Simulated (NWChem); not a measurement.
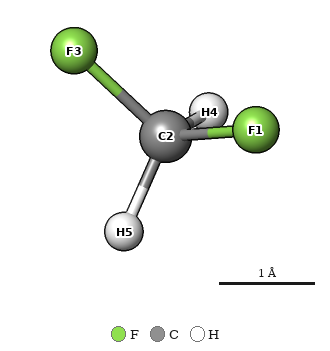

*The structure as given in the input (ball-and-stick view, seen at a tilt; atoms are numbered from 1 in the order of the input).*

**Energy and gradient calculation, with input and output: CH2F2 (part 1 of 2)**

CH2F2, SMILES FCF, computed with HF/3-21G, RHF (NWChem 7.3.0).

The geometry comes from this level: PBE0-D4/def2-TZVP.

**The program's output**
```
Northwest Computational Chemistry Package (NWChem) 7.3.0
             --------------------------------------------------------

           Job information
           ---------------

    nwchem branch   = 7.3.0
    use scalapack   = T
    input           = work.nw
    prefix          = work.
    data base       = ./work.db
    status          = startup
    nproc           =        1

           Memory information
           ------------------

    heap     =     72089600 doubles =      550.0 Mbytes
    stack    =     72089597 doubles =      550.0 Mbytes
    global   =    144179200 doubles =     1100.0 Mbytes (distinct from heap & stack)
    total    =    288358397 doubles =     2200.0 Mbytes
    verify   = yes
    hardfail = no

           Directory information
           ---------------------

  0 permanent = .
  0 scratch   = .

                                NWChem Input Module
                                -------------------

 Scaling coordinates for geometry "geometry" by  1.889725989
 (inverse scale =  0.529177249)

                             Geometry "geometry" -> ""
                             -------------------------

 Output coordinates in angstroms (scale by  1.889725989 to convert to a.u.)

  No.       Tag          Charge          X              Y              Z
 ---- ---------------- ---------- -------------- -------------- --------------
    1 F                    9.0000    -1.07330000     0.19120000     0.69830000
    2 C                    6.0000     0.01010000    -0.01690000    -0.08230000
    3 F                    9.0000     1.09050000    -0.17920000     0.71320000
    4 H                    1.0000    -0.14270000    -0.93290000    -0.65950000
    5 H                    1.0000     0.16530000     0.86420000    -0.71110000

      Atomic Mass
      -----------

      F                 18.998400
      C                 12.000000
      H                  1.007825

 Effective nuclear repulsion energy (a.u.)      77.4682161420

            Nuclear Dipole moment (a.u.)
            ----------------------------
        X                 Y               Z
 ---------------- ---------------- ----------------
     0.4497547853    -0.1173519839    20.4829289628

            XYZ format geometry
            -------------------
     5
 geometry
 F                    -1.07330000     0.19120000     0.69830000
 C                     0.01010000    -0.01690000    -0.08230000
 F                     1.09050000    -0.17920000     0.71320000
 H                    -0.14270000    -0.93290000    -0.65950000
 H                     0.16530000     0.86420000    -0.71110000

 ==============================================================================
                                internuclear distances
 ------------------------------------------------------------------------------
       center one      |      center two      | atomic units |  angstroms
 ------------------------------------------------------------------------------
    2 C                |   1 F                |     2.55386  |     1.35144
    3 F                |   2 C                |     2.55388  |     1.35145
    4 H                |   2 C                |     2.06626  |     1.09342
    5 H                |   2 C                |     2.06648  |     1.09353
 ------------------------------------------------------------------------------
                         number of included internuclear distances:          4
 ==============================================================================

 ==============================================================================
                                 internuclear angles
 ------------------------------------------------------------------------------
        center 1       |       center 2       |       center 3       |  degrees
 ------------------------------------------------------------------------------
    1 F                |   2 C                |   3 F                |   108.63
    1 F                |   2 C                |   4 H                |   108.78
    1 F                |   2 C                |   5 H                |   108.77
    3 F                |   2 C                |   4 H                |   108.77
    3 F                |   2 C                |   5 H                |   108.77
    4 H                |   2 C                |   5 H                |   113.03
 ------------------------------------------------------------------------------
                            number of included internuclear angles:          6
 ==============================================================================

                      Basis "ao basis" -> "" (spherical)
                      -----
  [basis functions not shown]

 Summary of "ao basis" -> "" (spherical)
 ------------------------------------------------------------------------------
       Tag                 Description            Shells   Functions and Types
 ---------------- ------------------------------  ------  ---------------------
 F                           3-21G                   5        9   3s2p
 C                           3-21G                   5        9   3s2p
 H                           3-21G                   2        2   2s

                                 NWChem SCF Module
                                 -----------------

  ao basis        = "ao basis"
  functions       =    31
  atoms           =     5
  closed shells   =    13
  open shells     =     0
  charge          =   0.00
  wavefunction    = RHF
  input vectors   = atomic
  output vectors  = ./work.movecs
  use symmetry    = F
  symmetry adapt  = F

 Summary of "ao basis" -> "ao basis" (spherical)
 ------------------------------------------------------------------------------
       Tag                 Description            Shells   Functions and Types
 ---------------- ------------------------------  ------  ---------------------
 F                           3-21G                   5        9   3s2p
 C                           3-21G                   5        9   3s2p
 H                           3-21G                   2        2   2s

 Forming initial guess at       0.0s

      Superposition of Atomic Density Guess
      -------------------------------------

 Sum of atomic energies:        -236.17087347

      Non-variational initial energy
      ------------------------------

 Total energy =    -236.949205
 1-e energy   =    -482.634437
 2-e energy   =     168.217016
 HOMO         =      -0.370175
 LUMO         =       0.244707

 Starting SCF solution at       0.0s

 ----------------------------------------------
         Quadratically convergent ROHF

 Convergence threshold     :          1.000E-08
 Maximum no. of iterations :           80
 Final Fock-matrix accuracy:          1.000E-10
 ----------------------------------------------

              iter       energy          gnorm     gmax       time
             ----- ------------------- --------- --------- --------
                 1     -236.5427258438  1.01D+00  3.65D-01      0.1
                 2     -236.6033177030  2.59D-01  9.00D-02      0.1
                 3     -236.6076403558  1.76D-02  6.75D-03      0.1
                 4     -236.6076764995  7.35D-05  2.43D-05      0.2
                 5     -236.6076764999  5.16D-09  1.82D-09      0.3

       Final RHF  results
       ------------------

         Total SCF energy =   -236.607676499945
      One-electron energy =   -483.181810846458
      Two-electron energy =    169.105918204487
 Nuclear repulsion energy =     77.468216142026

        Time for solution =      0.2s

             Final eigenvalues
             -----------------

              1
    1  -26.1683
    2  -26.1676
    3  -11.3524
    4   -1.6488
    5   -1.5825
    6   -0.9556
    7   -0.7718
    8   -0.7523
    9   -0.7253
   10   -0.6398
   11   -0.6047
   12   -0.5948
   13   -0.5211
   14    0.2715
   15    0.3287
   16    0.3414
   17    0.4165
   18    0.9155
   19    0.9163
   20    0.9879
   21    1.1775
   22    1.2447
   23    1.6512

                       ROHF Final Molecular Orbital Analysis
                       -------------------------------------

 Vector    4  Occ=2.000000D+00  E=-1.648830D+00
              MO Center=  8.7D-03,  2.7D-03,  5.9D-01, r^2= 1.3D+00
   Bfn.  Coefficient  Atom+Function         Bfn.  Coefficient  Atom+Function
  ----- ------------  ---------------      ----- ------------  ---------------
     6      0.518511  1 F  s                 24      0.518426  3 F  s
     1     -0.164796  1 F  s                 19     -0.164770  3 F  s
     2      0.155627  1 F  s                 20      0.155601  3 F  s

 Vector    5  Occ=2.000000D+00  E=-1.582469D+00
              MO Center=  8.9D-03,  3.5D-03,  6.2D-01, r^2= 1.4D+00
   Bfn.  Coefficient  Atom+Function         Bfn.  Coefficient  Atom+Function
  ----- ------------  ---------------      ----- ------------  ---------------
     6      0.563797  1 F  s                 24     -0.563875  3 F  s
     1     -0.176572  1 F  s                 19      0.176597  3 F  s
     2      0.169308  1 F  s                 20     -0.169331  3 F  s

 Vector    6  Occ=2.000000D+00  E=-9.555842D-01
              MO Center=  9.9D-03, -1.4D-02,  2.4D-02, r^2= 1.6D+00
   Bfn.  Coefficient  Atom+Function         Bfn.  Coefficient  Atom+Function
  ----- ------------  ---------------      ----- ------------  ---------------
    15      0.488102  2 C  s                  6     -0.282398  1 F  s
    24     -0.282403  3 F  s                 11      0.219239  2 C  s
    10     -0.183165  2 C  s

 Vector    7  Occ=2.000000D+00  E=-7.718195D-01
              MO Center=  9.4D-03, -7.6D-03,  2.4D-01, r^2= 1.5D+00
   Bfn.  Coefficient  Atom+Function         Bfn.  Coefficient  Atom+Function
  ----- ------------  ---------------      ----- ------------  ---------------
    13      0.288858  2 C  py                17      0.272577  2 C  py
     4      0.257211  1 F  py                22      0.257235  3 F  py
     8      0.254595  1 F  py                26      0.254622  3 F  py

 Vector    8  Occ=2.000000D+00  E=-7.522975D-01
              MO Center=  9.2D-03, -3.4D-03,  3.8D-01, r^2= 1.7D+00
   Bfn.  Coefficient  Atom+Function         Bfn.  Coefficient  Atom+Function
  ----- ------------  ---------------      ----- ------------  ---------------
     7      0.305868  1 F  px                25     -0.306244  3 F  px
     3      0.278855  1 F  px                21     -0.279215  3 F  px
    14      0.263106  2 C  pz                18      0.180452  2 C  pz
```

The NWChem run behind this (5 atoms in its input) took 0.88 s of wall time on one thread of Intel Xeon 6975P-C (Granite Rapids). Command: `nwchem work.nw > work.out`. The host was shared, so the time is rough.
